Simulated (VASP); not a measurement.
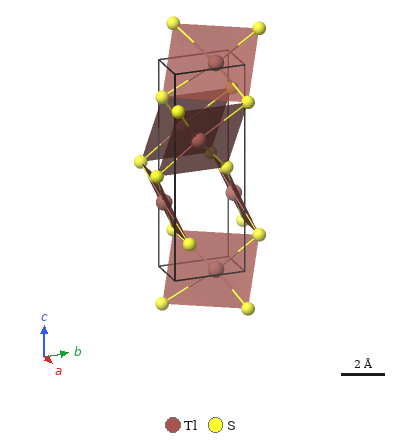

Figure 1. The structure as given in the input (polyhedral view of the cell of the calculation, seen slightly off an axis; polyhedra are completed across the faces of the cell).

## TlS: molecular dynamics (part 1 of 4)

- system: TlS (6 atoms in the cell)
- method: Kohn-Sham DFT of a periodic cell, PBEsol, VASP PAW PBE potentials, recommended, no spin polarisation (VASP 6.6.1)

The structure was built on a prototype by a generator; it need not be a known phase.

## INCAR
```
ALGO = Normal
EDIFF = 1E-5
ENCUT = 520
GGA = PS
IBRION = 0
ISIF = 2
ISMEAR = 1
ISYM = 0
LANGEVIN_GAMMA = 10 10
LASPH = True
LCHARG = True
LREAL = False
LWAVE = False
MDALGO = 3
NELM = 60
NELMIN = 4
NSW = 20
POTIM = 1.0
PREC = Accurate
RANDOM_SEED = 623849 0 0
SIGMA = 0.01
TEBEG = 300.0
TEEND = 300.0
```

## KPOINTS
```
k-points
0
Gamma
  4 4 2
```

## POSCAR
```
TlS
1.0
    4.2557144800      0.0000000000      0.0000000000
   -2.1278572400      3.6855568500      0.0000000000
    0.0000000000      0.0000000000      9.7594930000
Tl S
3 3
Direct
    0.3333000000      0.0000000000      0.3333000000
    0.0000000000      0.3333000000      0.6666333300
    0.6667000000      0.6667000000      0.9999666700
    0.2100000000      0.0000000000      0.8333000000
    0.0000000000      0.2100000000      0.1666333300
    0.7900000000      0.7900000000      0.4999666700
```

Machine: 1 thread of AMD EPYC (Zen 5), 450 GiB of memory available, shared host.

Command:
```bash
cat potpaw_PBE.64/Tl_d/POTCAR potpaw_PBE.64/S/POTCAR > POTCAR
mpirun -np 1 vasp_std > vasp.out
```

## OSZICAR
```
N       E                     dE             d eps       ncg     rms          rms(c)
DAV:   1     0.327513661106E+03    0.32751E+03   -0.28878E+04  1360   0.152E+03
DAV:   2    -0.460487323791E+01   -0.33212E+03   -0.32774E+03  1574   0.316E+02
DAV:   3    -0.217084514191E+02   -0.17104E+02   -0.16901E+02  1616   0.598E+01
DAV:   4    -0.219828250061E+02   -0.27437E+00   -0.27373E+00  1534   0.801E+00
DAV:   5    -0.219872642981E+02   -0.44393E-02   -0.44283E-02  1614   0.106E+00    0.138E+01
DAV:   6    -0.210853223873E+02    0.90194E+00   -0.22779E+00  1440   0.820E+00    0.959E+00
DAV:   7    -0.210883760235E+02   -0.30536E-02   -0.94322E-01  1580   0.429E+00    0.193E+00
DAV:   8    -0.210616486214E+02    0.26727E-01   -0.25155E-01  1466   0.285E+00    0.576E-01
DAV:   9    -0.210604875926E+02    0.11610E-02   -0.21202E-02  1436   0.770E-01    0.156E-01
DAV:  10    -0.210605656242E+02   -0.78032E-04   -0.23106E-03  1476   0.226E-01    0.907E-02
DAV:  11    -0.210605671279E+02   -0.15037E-05   -0.32398E-04  1514   0.999E-02    0.211E-02
DAV:  12    -0.210605741764E+02   -0.70486E-05   -0.27928E-05  1150   0.280E-02
      1 T=   279. E= -.20844207E+02 F= -.21060574E+02 E0= -.21060300E+02  EK= 0.21637E+00 SP= 0.00E+00 SK= 0.00E+00
       N       E                     dE             d eps       ncg     rms          rms(c)
DAV:   1    -0.210549105104E+02    0.56566E-02   -0.13748E-01  1364   0.174E+00    0.164E-01
DAV:   2    -0.210553066577E+02   -0.39615E-03   -0.48384E-03  1576   0.390E-01    0.818E-02
DAV:   3    -0.210552232778E+02    0.83380E-04   -0.73295E-04  1592   0.184E-01    0.472E-02
DAV:   4    -0.210552046079E+02    0.18670E-04   -0.71801E-05  1334   0.584E-02    0.270E-02
DAV:   5    -0.210552038451E+02    0.76287E-06   -0.24599E-05  1110   0.240E-02
      2 T=   255. E= -.20857049E+02 F= -.21055204E+02 E0= -.21054905E+02  EK= 0.19815E+00 SP= 0.00E+00 SK= 0.00E+00
       N       E                     dE             d eps       ncg     rms          rms(c)
DAV:   1    -0.210509981687E+02    0.42064E-02   -0.54240E-03  1368   0.459E-01    0.513E-02
DAV:   2    -0.210510562223E+02   -0.58054E-04   -0.77499E-04  1390   0.126E-01    0.321E-02
DAV:   3    -0.210510496174E+02    0.66050E-05   -0.62273E-05  1268   0.554E-02    0.177E-02
DAV:   4    -0.210510481331E+02    0.14843E-05   -0.10247E-05   752   0.202E-02
      3 T=   231. E= -.20871933E+02 F= -.21051048E+02 E0= -.21050745E+02  EK= 0.17912E+00 SP= 0.00E+00 SK= 0.00E+00
       N       E                     dE             d eps       ncg     rms          rms(c)
DAV:   1    -0.210467789401E+02    0.42707E-02   -0.68487E-03  1366   0.480E-01    0.447E-02
DAV:   2    -0.210468406760E+02   -0.61736E-04   -0.67308E-04  1384   0.119E-01    0.252E-02
DAV:   3    -0.210468382951E+02    0.23809E-05   -0.24394E-05   992   0.359E-02    0.154E-02
DAV:   4    -0.210468377636E+02    0.53153E-06   -0.44710E-06   732   0.154E-02
      4 T=   228. E= -.20869830E+02 F= -.21046838E+02 E0= -.21046553E+02  EK= 0.17701E+00 SP= 0.00E+00 SK= 0.00E+00
       N       E                     dE             d eps       ncg     rms          rms(c)
DAV:   1    -0.210434801870E+02    0.33581E-02   -0.52594E-03  1390   0.443E-01    0.288E-02
DAV:   2    -0.210435254231E+02   -0.45236E-04   -0.48675E-04  1370   0.102E-01    0.181E-02
DAV:   3    -0.210435244284E+02    0.99472E-06   -0.90048E-06   858   0.208E-02    0.120E-02
DAV:   4    -0.210435241621E+02    0.26633E-06   -0.16729E-06   690   0.839E-03
      5 T=   247. E= -.20851741E+02 F= -.21043524E+02 E0= -.21043281E+02  EK= 0.19178E+00 SP= 0.00E+00 SK= 0.00E+00
       N       E                     dE             d eps       ncg     rms          rms(c)
DAV:   1    -0.210422400347E+02    0.12844E-02   -0.33382E-03  1372   0.386E-01    0.188E-02
DAV:   2    -0.210422740850E+02   -0.34050E-04   -0.38546E-04  1374   0.895E-02    0.179E-02
DAV:   3    -0.210422734309E+02    0.65407E-06   -0.76740E-06   788   0.182E-02    0.122E-02
DAV:   4    -0.210422729850E+02    0.44589E-06   -0.16478E-06   696   0.771E-03
      6 T=   242. E= -.20854775E+02 F= -.21042273E+02 E0= -.21042094E+02  EK= 0.18750E+00 SP= 0.00E+00 SK= 0.00E+00
       N       E                     dE             d eps       ncg     rms          rms(c)
DAV:   1    -0.210437862195E+02   -0.15128E-02   -0.50113E-03  1392   0.431E-01    0.348E-02
DAV:   2    -0.210438288073E+02   -0.42588E-04   -0.46487E-04  1382   0.976E-02    0.159E-02
DAV:   3    -0.210438282304E+02    0.57693E-06   -0.69435E-06   806   0.164E-02    0.995E-03
DAV:   4    -0.210438279553E+02    0.27510E-06   -0.21974E-06   692   0.103E-02
      7 T=   240. E= -.20858070E+02 F= -.21043828E+02 E0= -.21043700E+02  EK= 0.18576E+00 SP= 0.00E+00 SK= 0.00E+00
       N       E                     dE             d eps       ncg     rms          rms(c)
DAV:   1    -0.210475463707E+02   -0.37181E-02   -0.39003E-03  1376   0.408E-01    0.244E-02
DAV:   2    -0.210475892388E+02   -0.42868E-04   -0.50530E-04  1388   0.103E-01    0.204E-02
DAV:   3    -0.210475857805E+02    0.34584E-05   -0.23888E-05   948   0.350E-02    0.123E-02
DAV:   4    -0.210475851802E+02    0.60028E-06   -0.33543E-06   694   0.100E-02
      8 T=   255. E= -.20850090E+02 F= -.21047585E+02 E0= -.21047501E+02  EK= 0.19750E+00 SP= 0.00E+00 SK= 0.00E+00
       N       E                     dE             d eps       ncg     rms          rms(c)
DAV:   1    -0.210511453745E+02   -0.35596E-02   -0.30909E-03  1400   0.375E-01    0.301E-02
DAV:   2    -0.210511808800E+02   -0.35505E-04   -0.42594E-04  1392   0.885E-02    0.183E-02
DAV:   3    -0.210511792715E+02    0.16084E-05   -0.11568E-05   844   0.222E-02    0.118E-02
DAV:   4    -0.210511787279E+02    0.54368E-06   -0.36715E-06   698   0.121E-02
      9 T=   257. E= -.20851837E+02 F= -.21051179E+02 E0= -.21051116E+02  EK= 0.19934E+00 SP= 0.00E+00 SK= 0.00E+00
       N       E                     dE             d eps       ncg     rms          rms(c)
DAV:   1    -0.210547426324E+02   -0.35634E-02   -0.32292E-03  1402   0.375E-01    0.359E-02
DAV:   2    -0.210547829453E+02   -0.40313E-04   -0.45898E-04  1372   0.912E-02    0.206E-02
DAV:   3    -0.210547818081E+02    0.11372E-05   -0.86016E-06   780   0.197E-02    0.129E-02
DAV:   4    -0.210547813596E+02    0.44848E-06   -0.25437E-06   702   0.974E-03
     10 T=   252. E= -.20859414E+02 F= -.21054781E+02 E0= -.21054732E+02  EK= 0.19537E+00 SP= 0.00E+00 SK= 0.00E+00
       N       E                     dE             d eps       ncg     rms          rms(c)
DAV:   1    -0.210583240384E+02   -0.35422E-02   -0.78643E-03  1362   0.528E-01    0.483E-02
DAV:   2    -0.210584049442E+02   -0.80906E-04   -0.90573E-04  1376   0.132E-01    0.271E-02
DAV:   3    -0.210584032227E+02    0.17215E-05   -0.18973E-05  1042   0.294E-02    0.170E-02
DAV:   4    -0.210584024347E+02    0.78808E-06   -0.46533E-06   716   0.135E-02
     11 T=   255. E= -.20860521E+02 F= -.21058402E+02 E0= -.21058354E+02  EK= 0.19788E+00 SP= 0.00E+00 SK= 0.00E+00
       N       E                     dE             d eps       ncg     rms          rms(c)
DAV:   1    -0.210641680354E+02   -0.57648E-02   -0.58609E-03  1366   0.463E-01    0.511E-02
DAV:   2    -0.210642481753E+02   -0.80140E-04   -0.89344E-04  1364   0.128E-01    0.302E-02
DAV:   3    -0.210642441827E+02    0.39926E-05   -0.35477E-05  1072   0.407E-02    0.191E-02
DAV:   4    -0.210642434721E+02    0.71063E-06   -0.46413E-06   708   0.137E-02
     12 T=   259. E= -.20863164E+02 F= -.21064243E+02 E0= -.21064189E+02  EK= 0.20108E+00 SP= 0.00E+00 SK= 0.00E+00
       N       E                     dE             d eps       ncg     rms          rms(c)
DAV:   1    -0.210710192228E+02   -0.67750E-02   -0.84177E-03  1368   0.560E-01    0.474E-02
DAV:   2    -0.210711106619E+02   -0.91439E-04   -0.10014E-03  1364   0.136E-01    0.334E-02
DAV:   3    -0.210711091454E+02    0.15165E-05   -0.18617E-05  1052   0.270E-02    0.222E-02
DAV:   4    -0.210711082377E+02    0.90769E-06   -0.33550E-06   704   0.115E-02
     13 T=   273. E= -.20859651E+02 F= -.21071108E+02 E0= -.21071058E+02  EK= 0.21146E+00 SP= 0.00E+00 SK= 0.00E+00
       N       E                     dE             d eps       ncg     rms          rms(c)
DAV:   1    -0.210778778399E+02   -0.67687E-02   -0.54488E-03  1386   0.489E-01    0.360E-02
DAV:   2    -0.210779463482E+02   -0.68508E-04   -0.76065E-04  1372   0.113E-01    0.265E-02
DAV:   3    -0.210779452270E+02    0.11212E-05   -0.12028E-05   882   0.222E-02    0.168E-02
DAV:   4    -0.210779441349E+02    0.10921E-05   -0.33583E-06   700   0.106E-02
     14 T=   293. E= -.20850425E+02 F= -.21077944E+02 E0= -.21077898E+02  EK= 0.22752E+00 SP= 0.00E+00 SK= 0.00E+00
       N       E                     dE             d eps       ncg     rms          rms(c)
DAV:   1    -0.210868904621E+02   -0.89452E-02   -0.75491E-03  1360   0.558E-01    0.438E-02
DAV:   2    -0.210869721455E+02   -0.81683E-04   -0.89846E-04  1368   0.129E-01    0.266E-02
DAV:   3    -0.210869708279E+02    0.13177E-05   -0.13462E-05   894   0.228E-02    0.176E-02
DAV:   4    -0.210869697451E+02    0.10827E-05   -0.31511E-06   692   0.940E-03
     15 T=   313. E= -.20843970E+02 F= -.21086970E+02 E0= -.21086913E+02  EK= 0.24300E+00 SP= 0.00E+00 SK= 0.00E+00
       N       E                     dE             d eps       ncg     rms          rms(c)
DAV:   1    -0.210969423544E+02   -0.99715E-02   -0.45452E-03  1364   0.438E-01    0.538E-02
DAV:   2    -0.210970163763E+02   -0.74022E-04   -0.81638E-04  1362   0.109E-01    0.345E-02
DAV:   3    -0.210970153501E+02    0.10263E-05   -0.13455E-05   962   0.208E-02    0.220E-02
DAV:   4    -0.210970143626E+02    0.98743E-06   -0.20999E-06   690   0.851E-03
     16 T=   324. E= -.20845360E+02 F= -.21097014E+02 E0= -.21096948E+02  EK= 0.25165E+00 SP= 0.00E+00 SK= 0.00E+00
       N       E                     dE             d eps       ncg     rms          rms(c)
DAV:   1    -0.211087734256E+02   -0.11758E-01   -0.45370E-03  1376   0.449E-01    0.314E-02
DAV:   2    -0.211088358256E+02   -0.62400E-04   -0.71671E-04  1370   0.104E-01    0.217E-02
DAV:   3    -0.211088341356E+02    0.16899E-05   -0.15067E-05   952   0.244E-02    0.159E-02
DAV:   4    -0.211088336166E+02    0.51908E-06   -0.17567E-06   686   0.822E-03
     17 T=   344. E= -.20842108E+02 F= -.21108834E+02 E0= -.21108762E+02  EK= 0.26673E+00 SP= 0.00E+00 SK= 0.00E+00
       N       E                     dE             d eps       ncg     rms          rms(c)
DAV:   1    -0.211214043357E+02   -0.12570E-01   -0.52523E-03  1392   0.490E-01    0.267E-02
DAV:   2    -0.211214566885E+02   -0.52353E-04   -0.60046E-04  1366   0.105E-01    0.208E-02
DAV:   3    -0.211214559511E+02    0.73737E-06   -0.10607E-05   782   0.206E-02    0.134E-02
DAV:   4    -0.211214555377E+02    0.41345E-06   -0.18572E-06   692   0.845E-03
     18 T=   336. E= -.20860895E+02 F= -.21121456E+02 E0= -.21121395E+02  EK= 0.26056E+00 SP= 0.00E+00 SK= 0.00E+00
       N       E                     dE             d eps       ncg     rms          rms(c)
DAV:   1    -0.211342183640E+02   -0.12762E-01   -0.62896E-03  1370   0.517E-01    0.313E-02
DAV:   2    -0.211342679375E+02   -0.49574E-04   -0.61271E-04  1370   0.109E-01    0.173E-02
DAV:   3    -0.211342658189E+02    0.21186E-05   -0.20909E-05   960   0.317E-02    0.112E-02
DAV:   4    -0.211342651599E+02    0.65906E-06   -0.33274E-06   696   0.109E-02
     19 T=   326. E= -.20881489E+02 F= -.21134265E+02 E0= -.21134195E+02  EK= 0.25278E+00 SP= 0.00E+00 SK= 0.00E+00
       N       E                     dE             d eps       ncg     rms          rms(c)
DAV:   1    -0.211477470312E+02   -0.13481E-01   -0.71370E-03  1362   0.528E-01    0.785E-02
DAV:   2    -0.211477840974E+02   -0.37066E-04   -0.10300E-03  1386   0.150E-01    0.306E-02
DAV:   3    -0.211477770837E+02    0.70137E-05   -0.11289E-04  1454   0.726E-02    0.178E-02
DAV:   4    -0.211477734964E+02    0.35873E-05   -0.21928E-05   878   0.285E-02
     20 T=   342. E= -.20882800E+02 F= -.21147773E+02 E0= -.21147654E+02  EK= 0.26497E+00 SP= 0.00E+00 SK= 0.00E+00
```

## Parts of OUTCAR
```
EDIFF = 1E-5
   ENCUT = 520
   GGA = PS
   IBRION = 0
   ISIF = 2
   ISMEAR = 1
   ISYM = 0
   LASPH = True
   LREAL = False
   NELM = 60
   NELMIN = 4
   NSW = 20
   POTIM = 1.0
   PREC = Accurate
   TEBEG = 300.0

 ion  position               nearest neighbor table
   1  0.333  0.000  0.333-   5 2.59   6 2.59   6 2.99   5 2.99   5 3.35   6 3.35   3 4.08   2 4.08
                             2 4.08   3 4.08   2 4.08   3 4.08
   2  0.000  0.333  0.667-   6 2.59   4 2.59   6 2.99   4 2.99   6 3.35   4 3.35   1 4.08   3 4.08
                             1 4.08   1 4.08   3 4.08   3 4.08
   3  0.667  0.667  1.000-   5 2.59   4 2.59   5 2.99   4 2.99   5 3.35   4 3.35   1 4.08   2 4.08
                             1 4.08   1 4.08   2 4.08   2 4.08
   4  0.210  0.000  0.833-   3 2.59   2 2.59   2 2.99   3 2.99   2 3.35   3 3.35
   5  0.000  0.210  0.167-   3 2.59   1 2.59   3 2.99   1 2.99   3 3.35   1 3.35
   6  0.790  0.790  0.500-   2 2.59   1 2.59   2 2.99   1 2.99   2 3.35   1 3.35

IMPORTANT INFORMATION: All symmetrisations will be switched off!
NOSYMM: (Re-)initialisation of all symmetry stuff for point group C_1.

----------------------------------------------------------------------------------------

                                     Primitive cell

  volume of cell :     153.0745

  direct lattice vectors                    reciprocal lattice vectors
     4.255714480  0.000000000  0.000000000     0.234978170  0.135664710  0.000000000
    -2.127857240  3.685556850  0.000000000     0.000000000  0.271329419  0.000000000
     0.000000000  0.000000000  9.759493000     0.000000000  0.000000000  0.102464339

  length of vectors
     4.255714480  4.255714479  9.759493000     0.271329419  0.271329419  0.102464339

  position of ions in fractional coordinates (direct lattice)
     0.333300000  0.000000000  0.333300000
     0.000000000  0.333300000  0.666633330
     0.666700000  0.666700000  0.999966670
     0.210000000  0.000000000  0.833300000
     0.000000000  0.210000000  0.166633330
     0.790000000  0.790000000  0.499966670

  ion indices of the primitive-cell ions
   primitive index   ion index
                 1           1
                 2           2
                 3           3
                 4           4
                 5           5
                 6           6

----------------------------------------------------------------------------------------

 KPOINTS: k-points

Automatic generation of k-mesh.
 Grid dimensions read from file:
 generate k-points for:    4    4    2

 Generating k-lattice:

  Cartesian coordinates                     Fractional coordinates (reciprocal lattice)
     0.058744542  0.033916177  0.000000000     0.250000000  0.000000000  0.000000000
     0.000000000  0.067832355  0.000000000     0.000000000  0.250000000  0.000000000
     0.000000000  0.000000000  0.051232170     0.000000000  0.000000000  0.500000000

  Length of vectors
     0.067832355  0.067832355  0.051232170

  Shift w.r.t. Gamma in fractional coordinates (k-lattice)
     0.000000000  0.000000000  0.000000000

 Subroutine IBZKPT returns following result:
 ===========================================

 Found     20 irreducible k-points:

 Following reciprocal coordinates:
            Coordinates               Weight
  0.000000  0.000000  0.000000      1.000000
  0.250000  0.000000  0.000000      2.000000
  0.000000  0.250000  0.000000      2.000000
 -0.250000  0.250000  0.000000      2.000000
  0.500000  0.000000  0.000000      1.000000
  0.000000  0.500000  0.000000      1.000000
  0.500000  0.500000  0.000000      1.000000
  0.250000  0.250000  0.000000      2.000000
 -0.250000  0.500000  0.000000      2.000000
  0.500000  0.250000  0.000000      2.000000
  0.000000  0.000000  0.500000      1.000000
  0.250000  0.000000  0.500000      2.000000
  0.000000  0.250000  0.500000      2.000000
 -0.250000  0.250000  0.500000      2.000000
  0.500000  0.000000  0.500000      1.000000
  0.000000  0.500000  0.500000      1.000000
  0.500000  0.500000  0.500000      1.000000
  0.250000  0.250000  0.500000      2.000000
 -0.250000  0.500000  0.500000      2.000000
  0.500000  0.250000  0.500000      2.000000
   k-points           NKPTS =     20   k-points in BZ     NKDIM =     20   number of bands    NBANDS=     34
   number of dos      NEDOS =    301   number of ions     NIONS =      6
   total plane-waves  NPLWV =  81920
   dimension x,y,z NGX =    32 NGY =   32 NGZ =   80
   dimension x,y,z NGXF=    64 NGYF=   64 NGZF=  160
   ions per type =               3   3
   NGX,Y,Z   is equivalent  to a cutoff of  12.50, 12.50, 13.63 a.u.
   NGXF,Y,Z  is equivalent  to a cutoff of  25.00, 25.00, 27.25 a.u.
 SYSTEM =  unknown system
   PREC   = accura    normal or accurate (medium, high low for compatibility)
   ISTART =      0    job   : 0-new  1-cont  2-samecut
   ICHARG =      2    charge: 1-file 2-atom 10-const
   ISPIN  =      1    spin polarized calculation?
   LNONCOLLINEAR =      F non collinear calculations
   LSORBIT =      F    spin-orbit coupling
   LASPH  =      T    aspherical Exc in radial PAW
   ENCUT  =  520.0 eV  38.22 Ry    6.18 a.u.   7.91  7.91 18.15*2*pi/ulx,y,z
   NELM   =     60;   NELMIN=  4; NELMDL= -5     # of ELM steps
   EDIFF  = 0.1E-04   stopping-criterion for ELM
   LREAL  =      F    real-space projection
   EDIFFG = 0.1E-03   stopping-criterion for IOM
   NSW    =     20    number of steps for IOM
   IBRION =      0    ionic relax: 0-MD 1-quasi-New 2-CG
   NFREE  =      0    steps in history (QN), initial steepest desc. (CG)
   ISIF   =      2    stress and relaxation
   ISYM   =      0    0-nonsym 1-usesym 2-fastsym
   POTIM  = 1.0000    time-step for ionic-motion
   TEBEG  =  300.0;   TEEND  = 300.0 temperature during run
   PSTRESS=    0.0 pullay stress
   NELECT =      57.0000    total number of electrons
   NUPDOWN=      -1.0000    fix difference up-down
   EMIN   =  10.00;   EMAX   =-10.00  energy-range for DOS
   EFERMI =   0.00;   METHOD = LEGACY
   ISMEAR =     1;   SIGMA  =   0.01  broadening in eV -4-tet -1-fermi 0-gaus
   EFERMI_NEDOS =   21; number of points for ismear=-14 and -15
   IALGO  =     38    algorithm
   IMIX   =      4    mixing-type and parameters
     AMIX     =   0.40;   BMIX     =  1.00
     AMIX_MAG =   1.60;   BMIX_MAG =  1.00
  volume/ion in A,a.u.               =      25.51       172.17
  Fermi-wavevector in a.u.,A,eV,Ry     =   1.177784  2.225688 18.873650  1.387174
  Thomas-Fermi vector in A             =   2.314124
   LORBIT       =      0    0 simple, 1 ext, 2 COOP (PROOUT), +10 PAW based schemes
   GGA     = PS    functional components
   LHFCALC =     F    Hartree Fock is set to
   AEXX    =    0.0000 exact exchange contribution
   IVDW    =     0    specifies the selected vdW correction
   LEPSILON=     F    determine dielectric tensor
   LRPA    =     F    only Hartree local field effects (RPA)
 molecular dynamics for ions
 non-spin polarized calculation
 Methfessel and Paxton  Order N= 1 SIGMA  =   0.01
  energy-cutoff  :      520.00
  volume of cell :      153.07
 maximum number of plane-waves:      4140
   NGX = 15   NGY = 15   NGZ = 37

--------------------------------------- Ionic step        1  -------------------------------------------

 number of electron      57.0000000 magnetization

 Free energy of the ion-electron system (eV)
  ---------------------------------------------------
  ext. energy  EPLUGINS =         0.00000000
  ---------------------------------------------------
  free energy    TOTEN  =       -21.06057418 eV
```

Time and hardware: the PBEsol dynamics run behind this (6 atoms in its input) took 7.2 min on one MPI rank of AMD EPYC 9R45 (Zen 5). The machine was shared, so the time is rough.
